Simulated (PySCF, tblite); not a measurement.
# C5H12NPS: infrared bands, NMR shifts and electronic excitations in gas and solvents

Aim: compute the infrared bands, NMR shifts and electronic excitations of C5H12NPS (`CP1(=N)CCSCC1`), and see what a dielectric continuum does where one was used.

The runs use tblite 0.8.0 and PySCF 2.14.0, with density-fitted response routines of our own; the level of theory stands in each step. All values are computed, except where a source is named. Atoms count from 0, in the outputs and in this text.

## Step 1: Starting geometry

20 atoms, charge 0, multiplicity 1; geometry from: force field or distance geometry start.

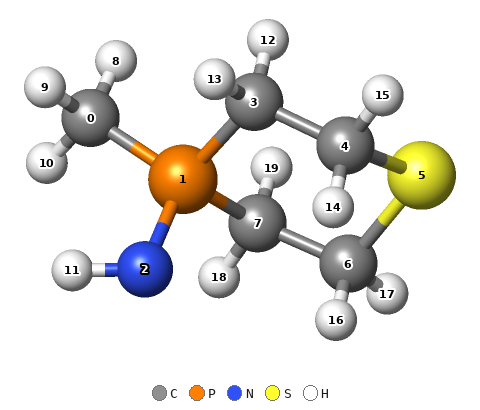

As it starts; carbon grey, phosphorus orange, nitrogen blue, sulfur yellow, hydrogen white, atoms numbered.

## Step 2: Optimising the geometry with GFN2-xTB

The job: settings as JSON, then the geometry in Å.

```
{"job": {"kind": "relax", "xc": "GFN2-xTB", "basis": "xTB"}, "charge": 0, "multiplicity": 1}
C     -2.118900    -0.249100    -1.035400
P     -0.722000    -0.281500     0.011600
N     -1.012000    -1.180600     1.442400
C     -0.231900     1.382300     0.414500
C      1.110300     1.468800     1.138400
S      2.486500     0.911100     0.065000
C      1.991700    -0.833800    -0.134300
C      0.669900    -0.968000    -0.856100
H     -1.915100     0.325500    -1.940600
H     -2.985600     0.216300    -0.527800
H     -2.422800    -1.257600    -1.339400
H     -1.986100    -1.539200     1.427200
H     -0.216900     1.979600    -0.482300
H     -0.998700     1.816100     1.060900
H      1.112800     0.887700     2.053600
H      1.305400     2.512900     1.417700
H      1.949200    -1.300600     0.861400
H      2.775600    -1.347100    -0.701300
H      0.464800    -2.032100    -1.036600
H      0.738600    -0.500000    -1.842000
```

On the command line:

```
$ OMP_NUM_THREADS=1 python probes_run.py task.json out
```

One launch serves the whole session: the jobs run in the order shown.

What it wrote:

```text
step      E/eV     max force
  0    -693.28827    7.930
  1    -694.00081    1.415
  2    -694.03510    0.412
  3    -694.04816    0.445
  4    -694.06609    0.278
  5    -694.07378    0.233
  6    -694.08157    0.274
  7    -694.08894    0.311
  8    -694.09555    0.274
  9    -694.10056    0.176
 10    -694.10483    0.168
 11    -694.10985    0.235
 12    -694.11635    0.225
 13    -694.12299    0.214
 14    -694.12900    0.207
 15    -694.13470    0.187
 16    -694.13954    0.202
 17    -694.14310    0.176
 18    -694.14540    0.113
 19    -694.14684    0.083
 20    -694.14794    0.098
 21    -694.14892    0.092
 22    -694.14978    0.071
 23    -694.15045    0.085
 24    -694.15102    0.068
 25    -694.15170    0.070
 26    -694.15255    0.081
 27    -694.15350    0.089
 28    -694.15456    0.112
 29    -694.15594    0.105
 30    -694.15779    0.114
 31    -694.15995    0.097
 32    -694.16204    0.108
 33    -694.16381    0.103
 34    -694.16536    0.114
 35    -694.16692    0.120
 36    -694.16855    0.107
 37    -694.17051    0.103
 38    -694.17348    0.117
 39    -694.17850    0.180
 40    -694.18437    0.218
 41    -694.17990    0.641
 42    -694.19194    0.355
 43    -694.19462    0.149
 44    -694.19822    0.146
 45    -694.20022    0.187
 46    -694.20239    0.181
 47    -694.20467    0.136
 48    -694.20712    0.146
 49    -694.20917    0.107
 50    -694.21052    0.067
 51    -694.21143    0.067
 52    -694.21240    0.082
 53    -694.21371    0.107
 54    -694.21511    0.177
 55    -694.21700    0.108
 56    -694.21858    0.091
 57    -694.21950    0.071
 58    -694.22012    0.070
 59    -694.22129    0.073
 60    -694.22217    0.062
 61    -694.22274    0.042
 62    -694.22306    0.041
 63    -694.22341    0.048
 64    -694.22388    0.061
 65    -694.22445    0.055
 66    -694.22491    0.032
 67    -694.22515    0.026
 68    -694.22527    0.022
 69    -694.22536    0.020
 70    -694.22543    0.021
 71    -694.22547    0.013
 72    -694.22550    0.014
 73    -694.22553    0.014
 74    -694.22556    0.010
```

Along the way: (not every step is listed)

| step | energy from step 0 (eV) | largest force (eV/Å) |
| --- | --- | --- |
| 0 | 0.0000 | 7.9302 |
| 1 | -0.7125 | 1.4151 |
| 2 | -0.7468 | 0.4123 |
| 3 | -0.7599 | 0.4450 |
| 4 | -0.7778 | 0.2776 |
| 5 | -0.7855 | 0.2326 |
| 6 | -0.7933 | 0.2743 |
| 7 | -0.8007 | 0.3114 |
| 8 | -0.8073 | 0.2742 |
| 14 | -0.8407 | 0.2074 |
| 20 | -0.8597 | 0.0979 |
| 26 | -0.8643 | 0.0809 |
| 32 | -0.8738 | 0.1081 |
| 38 | -0.8852 | 0.1174 |
| 44 | -0.9099 | 0.1455 |
| 50 | -0.9222 | 0.0673 |
| 56 | -0.9303 | 0.0908 |
| 62 | -0.9348 | 0.0407 |
| 68 | -0.9370 | 0.0218 |
| 69 | -0.9371 | 0.0200 |
| 70 | -0.9372 | 0.0211 |
| 71 | -0.9372 | 0.0132 |
| 72 | -0.9372 | 0.0142 |
| 73 | -0.9373 | 0.0136 |
| 74 | -0.9373 | 0.0100 |

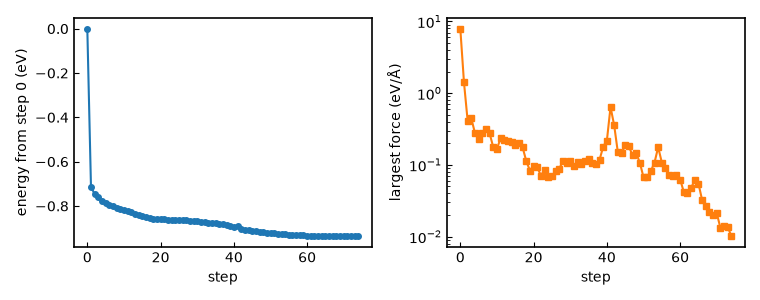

Energy and force, step by step.

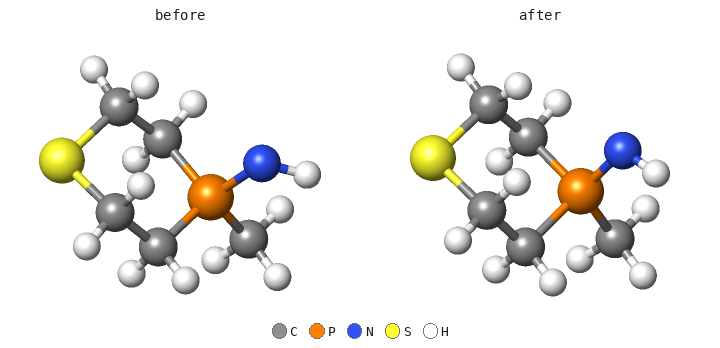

Before and after, at one scale.

Close pairs (by a distance rule), those that changed most:

| bond | before (Å) | after (Å) | change (Å) |
| --- | --- | --- | --- |
| P1–N2 | 1.715 | 1.555 | -0.159 |
| C0–P1 | 1.746 | 1.847 | +0.101 |
| P1–C3 | 1.781 | 1.862 | +0.081 |
| P1–C7 | 1.778 | 1.826 | +0.048 |
| N2–H11 | 1.038 | 1.010 | -0.029 |
| C0–H9 | 1.107 | 1.090 | -0.017 |
| C4–S5 | 1.832 | 1.819 | -0.013 |
| C3–H12 | 1.078 | 1.091 | +0.013 |

The final coordinates are the input of the step that follows.

## Step 3: Vibrational analysis with GFN2-xTB

The job: settings as JSON, then the geometry in Å.

```
{"job": {"kind": "ir", "xc": "GFN2-xTB", "basis": "xTB"}, "charge": 0, "multiplicity": 1}
C     -2.143994    -0.227628    -1.103427
P     -0.730385    -0.377578     0.075247
N     -0.810326    -1.337826     1.295793
C     -0.277510     1.403630     0.374666
C      1.018603     1.412515     1.162533
S      2.423166     0.869363     0.142565
C      1.939082    -0.863851    -0.116446
C      0.668075    -0.969347    -0.938527
H     -1.891014     0.366564    -1.977211
H     -2.982685     0.232624    -0.580922
H     -2.432294    -1.233743    -1.405952
H     -1.565454    -1.170176     1.944537
H     -0.169195     1.954104    -0.561045
H     -1.078884     1.863838     0.963368
H      0.951174     0.736325     2.018734
H      1.279018     2.413169     1.508001
H      1.795048    -1.327374     0.860361
H      2.786954    -1.326923    -0.621847
H      0.465368    -2.016366    -1.181596
H      0.750105    -0.390640    -1.861868
```

What it wrote:

```text
mode    cm-1     km/mol
  1      92.3     10.58
  2     150.8      0.69
  3     160.5      4.61
  4     197.4      2.79
  5     203.0      1.64
  6     239.5      0.90
  7     282.6     22.12
  8     304.0     12.03
  9     331.4      4.66
 10     341.6      3.50
 11     385.6     88.31
 12     449.8      0.51
 13     622.8      7.37
 14     670.6      5.19
 15     681.2      4.61
 16     692.3     20.39
 17     727.5     70.98
 18     756.8      4.41
 19     792.5     41.76
 20     817.0     41.75
 21     842.8     85.07
 22     859.5     11.99
 23     920.1    134.69
 24     923.3      7.27
 25    1034.3      3.36
 26    1041.4      6.72
 27    1051.7      2.03
 28    1078.7      3.77
 29    1120.0      0.12
 30    1148.6     17.61
 31    1206.9    233.29
 32    1243.8      6.29
 33    1248.4      9.35
 34    1254.8      3.53
 35    1263.5     15.92
 36    1305.2     13.52
 37    1399.8      2.42
 38    1416.2      3.97
 39    1424.8      0.51
 40    1427.6      4.41
 41    1434.8      0.88
 42    1437.4      2.73
 43    2918.0     26.80
 44    2939.5     15.54
 45    2946.8      4.83
 46    2953.2     12.31
 47    2972.1     14.44
 48    2978.2      8.97
 49    2990.8      0.47
 50    2991.2     28.41
 51    2992.5     19.37
 52    2998.9      7.38
 53    3022.8     16.02
 54    3411.6      7.91
```

Which atoms move in the most intense modes:

| cm⁻¹ | km/mol | atoms |
| --- | --- | --- |
| 386 | 88.3 | H11 76 % |
| 728 | 71.0 | P1 35 %, C0 33 %, H8 13 % |
| 792 | 41.8 | H8 25 %, H9 19 %, H11 17 %, C0 12 % |
| 817 | 41.8 | H10 17 %, H13 12 %, C3 11 % |
| 843 | 85.1 | C7 15 %, H18 13 % |
| 920 | 134.7 | H11 52 %, P1 13 %, N2 13 % |
| 1207 | 233.3 | N2 52 %, P1 35 % |
| 2991 | 28.4 | H17 53 %, H15 20 %, H9 19 % |

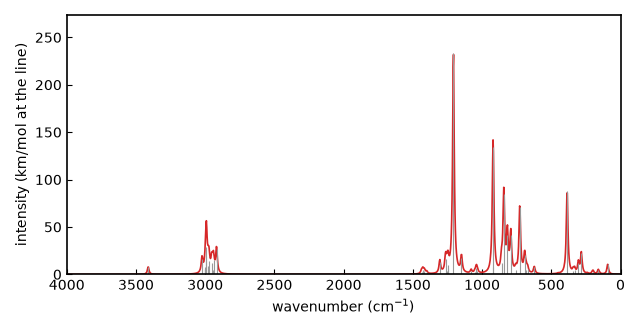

The infrared spectrum from these modes, unscaled. Lines are broadened to a width of 14 cm⁻¹ (Lorentzian).

## Step 4: Relaxing the molecule at PBE0-D3(BJ)/def2-SVP

The job: settings as JSON, then the geometry in Å.

```
{"job": {"xc": "PBE0", "basis": "def2-SVP", "d3": "d3bj", "grid": 1, "shake": 0.01, "kind": "geom"}, "charge": 0, "multiplicity": 1}
C     -2.123580    -0.253180    -1.099250
P     -0.736060    -0.382100     0.073090
N     -0.830530    -1.340150     1.287140
C     -0.244280     1.405890     0.371140
C      1.015790     1.405830     1.151980
S      2.419260     0.874180     0.140180
C      1.948660    -0.865850    -0.116200
C      0.683530    -0.963900    -0.943580
H     -1.892840     0.371970    -1.957860
H     -2.985380     0.230190    -0.570900
H     -2.441160    -1.236660    -1.397130
H     -1.559650    -1.169260     1.951240
H     -0.197480     1.964320    -0.570640
H     -1.095570     1.866600     0.970370
H      0.946730     0.725560     2.019000
H      1.278490     2.427220     1.515480
H      1.796990    -1.316260     0.858310
H      2.777700    -1.321080    -0.616020
H      0.463220    -2.024190    -1.179300
H      0.725170    -0.383740    -1.856950
```

What it wrote:

```text
step   0  E = -991.07871851  max force = 0.044588
step   1  E = -991.08382044  max force = 0.007602
step   2  E = -991.08488376  max force = 0.002863
step   3  E = -991.08529599  max force = 0.002039
step   4  E = -991.08544525  max force = 0.001877
step   5  E = -991.08550954  max force = 0.001193
step   6  E = -991.08552496  max force = 0.000744
step   7  E = -991.08552374  max force = 0.000409
optimisation converged
```

Run time: 3.7 min. Hardware: 1 thread of Arm Neoverse N1, shared host; peak memory 0.86 GiB.

Step by step:

| step | energy from step 0 (eV) | largest force component (eV/Å) |
| --- | --- | --- |
| 0 | 0.0000 | 2.2928 |
| 1 | -0.1388 | 0.3909 |
| 2 | -0.1678 | 0.1472 |
| 3 | -0.1790 | 0.1048 |
| 4 | -0.1830 | 0.0965 |
| 5 | -0.1848 | 0.0613 |
| 6 | -0.1852 | 0.0383 |
| 7 | -0.1852 | 0.0210 |

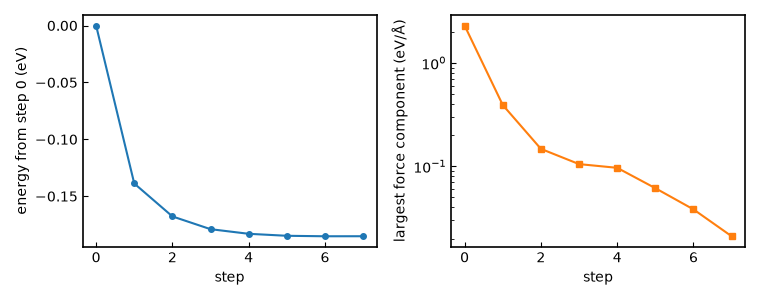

Energy and force, step by step.

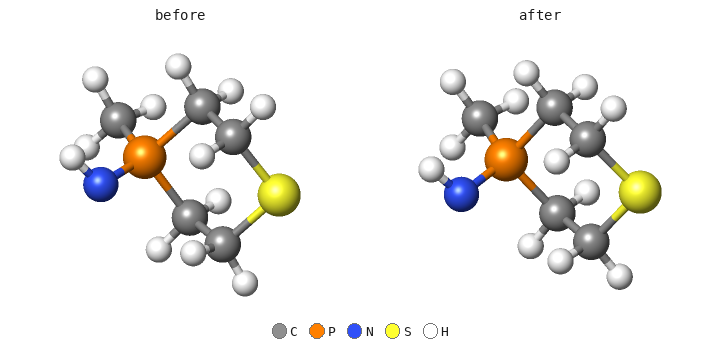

Before and after, at one scale.

Close pairs (by a distance rule), those that changed most:

| bond | before (Å) | after (Å) | change (Å) |
| --- | --- | --- | --- |
| C3–C4 | 1.482 | 1.524 | +0.041 |
| C3–H13 | 1.138 | 1.104 | -0.034 |
| P1–C3 | 1.878 | 1.844 | -0.034 |
| C6–H17 | 1.070 | 1.101 | +0.031 |
| C0–H10 | 1.076 | 1.100 | +0.024 |
| P1–N2 | 1.549 | 1.573 | +0.024 |
| C0–H9 | 1.120 | 1.100 | -0.020 |
| P1–C7 | 1.840 | 1.820 | -0.020 |

The final coordinates are the input of the step that follows.

| at the end point | value |
| --- | --- |
| point group (found at 0.08 Å tolerance) | C1 |
| rotational constants (GHz, main isotopes) | 2.462, 1.087, 0.981 |
| dipole moment (D) | 3.02 |

(Part 1 of 3 ends here.)
